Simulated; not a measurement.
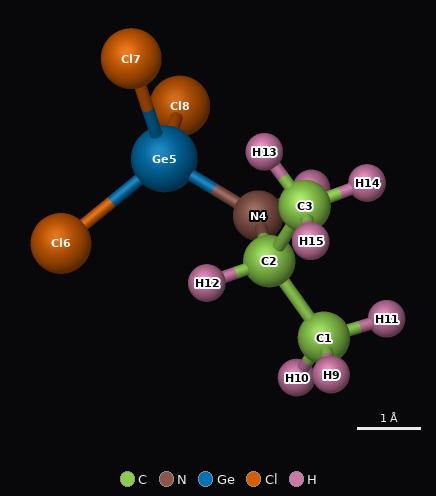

The structure (ball-and-stick view, seen at a tilt; atoms are numbered from 1 in the order of the input). Sticks mark near contacts. Bond lengths as drawn: Cl–Ge 2.13 to 2.15 Å, C–C 1.52 Å, C–H 1.09 to 1.10 Å, C–N 1.46 Å, Ge–N 1.79 Å and H–N 1.01 Å.

**C₃H₈Cl₃GeN: single-point calculation**

C₃H₈Cl₃GeN, SMILES CC(C)[NH][Ge]([Cl])([Cl])[Cl], set up with RKS wB97/def2-SVPD.

The geometry comes from this level: PBE0-D4/def2-TZVP.

**Input file**
```yaml
crystal:
  periodic: [false, false, false]
  atoms:
    - {symbol: C, position_ang: [-0.169182, -1.912379, 0.463969]}
    - {symbol: C, position_ang: [-0.387418, -0.460215, 0.073492]}
    - {symbol: C, position_ang: [-1.224164, 0.280704, 1.105536]}
    - {symbol: N, position_ang: [0.910115, 0.172713, -0.158485]}
    - {symbol: Ge, position_ang: [1.147682, 1.473768, -1.367323]}
    - {symbol: Cl, position_ang: [0.599129, 0.735929, -3.286279]}
    - {symbol: Cl, position_ang: [-0.003819, 3.261699, -1.083084]}
    - {symbol: Cl, position_ang: [3.199713, 2.025309, -1.327165]}
    - {symbol: H, position_ang: [-1.124137, -2.424453, 0.601983]}
    - {symbol: H, position_ang: [0.403964, -2.436146, -0.301973]}
    - {symbol: H, position_ang: [0.382904, -1.975474, 1.406981]}
    - {symbol: H, position_ang: [-0.918022, -0.443635, -0.885456]}
    - {symbol: H, position_ang: [-1.393323, 1.317015, 0.807960]}
    - {symbol: H, position_ang: [-0.717163, 0.283294, 2.075655]}
    - {symbol: H, position_ang: [-2.195423, -0.201739, 1.238804]}
    - {symbol: H, position_ang: [1.466546, 0.281010, 0.679487]}
basis:
  gaussian: {orbitals: def2-SVPD}
hamiltonian: {xc: {name: wB97}}
kpoints: {mp_grid: {grid: [2, 2, 2]}}
```

Hardware: 5 CPU threads, shared host.

Launched with:
```bash
dft run in.yaml --threads 5 --pin off --events-out ev --progress --plain --max-ram 66560MiB --backend cpu
```

**Log**
```
Error: invalid value for `basis.gaussian`: such a run doesn't read kpoints; remove what it names
```

**Outcome**

```json
{"quantity": "outcome", "value": "refused by the program"}
```

The input was spoiled on purpose: key. The program refused the input: “invalid value for `basis.gaussian`: such a run doesn't read kpoints; remove what it names”

Cost: the run behind this (16 atoms in its input) lasted 0.12 s of wall time on 5 threads of AMD EPYC 7R13. The machine was shared, and the program was a development build.
